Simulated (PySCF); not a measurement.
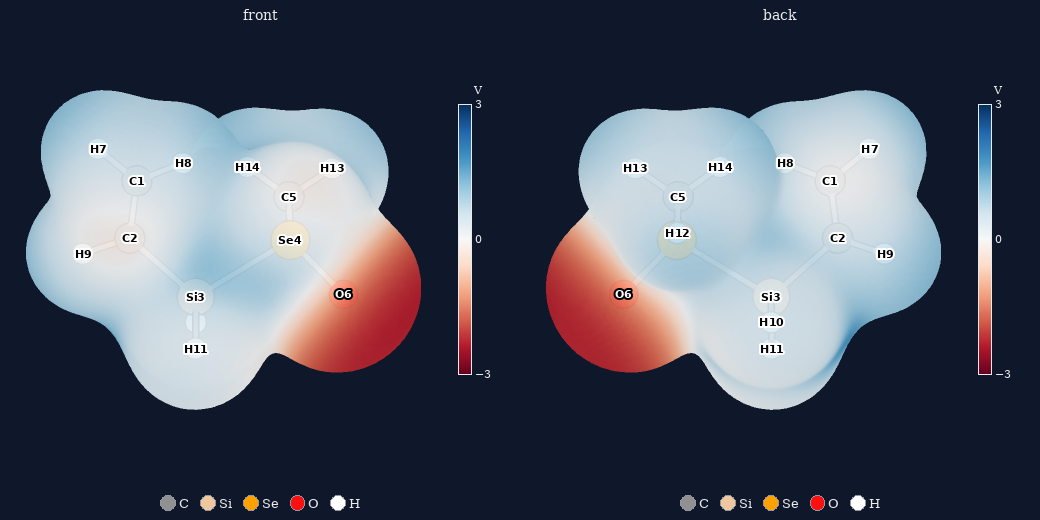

Figure. C$_{3}$H$_{8}$OSeSi. The electrostatic potential painted on the density surface at 0.002 e/bohr³, seen from the front and from behind; red is negative and blue positive.

Geometry: GFN2-xTB.

The calculation used PySCF 2.14.0, PBE0/def2-SVPD, SCF density, gas phase.

```xyz
14

C     1.8552   -0.7087    1.1268
C     1.6702   -0.7911   -0.1836
Si    0.5160    0.3204   -1.1762
Se   -0.7662    1.5005    0.4077
C    -1.9648   -0.0071    0.8336
O    -1.6702    2.4576   -0.5277
H     2.5340   -1.3558    1.6604
H     1.3326    0.0170    1.7317
H     2.2246   -1.5336   -0.7424
H    -0.3884   -0.4592   -2.0349
H     1.2250    1.3291   -1.9693
H    -2.4707   -0.2951   -0.0866
H    -2.6983    0.3591    1.5509
H    -1.3996   -0.8336    1.2530
```

### Describe the electrostatic potential map.

The most negative region (about −2.3 V) lies over O6, the most positive (about +1.6 V) over Si3. O6 is a likely acceptor of a hydrogen bond.

### How polar is the molecule by this calculation?

Its dipole moment is 5.09 D.

Cost: the TDDFT PBE0/def2-SVPD run behind this (14 atoms in its input) took 82 s (wall time) on one thread of Arm Neoverse N1, with a peak memory of 0.82 GiB. The host was shared with other jobs.
